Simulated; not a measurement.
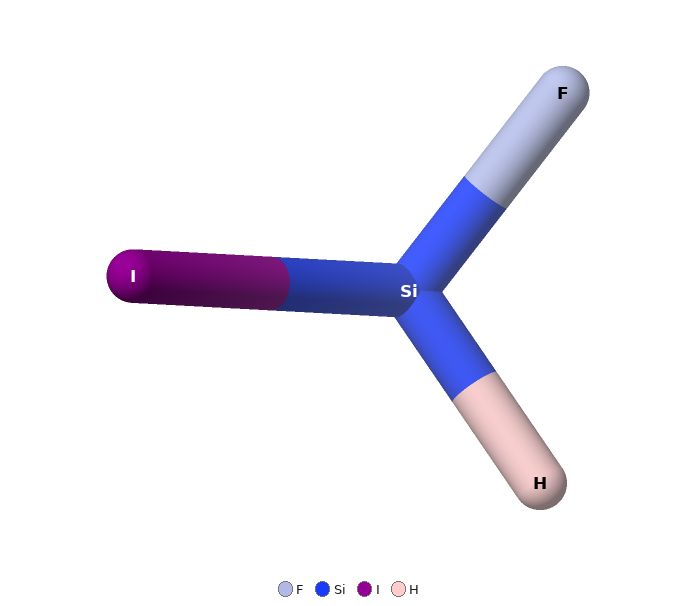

The structure as it stands in the input.

Input:

```yaml
crystal:
  periodic: [false, false, false]
  atoms:
    - {symbol: F, position_ang: [-1.198250, -0.144148, 1.022689]}
    - {symbol: Si, position_ang: [-0.331774, -0.252668, -0.316253]}
    - {symbol: I, position_ang: [1.980105, -0.748145, 0.248773]}
    - {symbol: H, position_ang: [-0.394581, 1.084661, -0.975609]}
basis:
  gaussian: {orbitals: def2-SVP}
magnetization: {spin_polarized: true, initial_magnetization: 1}
hamiltonian: {xc: {name: PBE}}
md: {timestep: 1 fs, n_steps: 20, ensemble: nvt_nose_hoover, temperature: 700, initial_velocities: maxwell_boltzmann, seed: 374}
```

It was started with:

```sh
dft run in.yaml --threads 2 --pin off --events-out ev --progress --plain --max-ram 20480MiB --backend cpu
```

Output (its end):

```
mean field -18700.89805458 eV, -687.2453275817 hartree, gradient 2.6e-5 eV, S^2 0.751555; 1 other end points of the search recorded, 0 dependent functions left out
the calculation of the forces begins
reference -18700.89808158 eV, -687.2453285742 hartree; 25, 24 occupied and 38, 39 virtual orbitals, 718 factors
md step    20: t =    20.00 fs  T =   382.7 K  F+E_penalty+E_count = -18700.89805458 eV  E_kin = 0.098934 eV  conserved = -18700.79984083 eV  (28 SCF iters)
Total energy: -18700.89808158 eV, -687.2453285742 hartree
Atom 0 at    -1.232110    -0.152092     1.074698 Å, force     0.799364     0.224545    -1.282122 eV/Å
Atom 1 at    -0.295491    -0.244559    -0.340641 Å, force    -1.376732    -1.059135     1.302219 eV/Å
Atom 2 at     1.976744    -0.747853     0.247822 Å, force     0.668729    -0.052912     0.171314 eV/Å
Atom 3 at    -0.344206     0.971749    -1.156705 Å, force    -0.091361     0.887502    -0.191411 eV/Å
Dipole moment:     0.080080     0.068609    -0.253162 e Å
```

Self-consistency was reached.

Run time: the run behind this (4 atoms in its input) took 20 s of wall time on 2 threads (processor not recorded). The program was a development build.
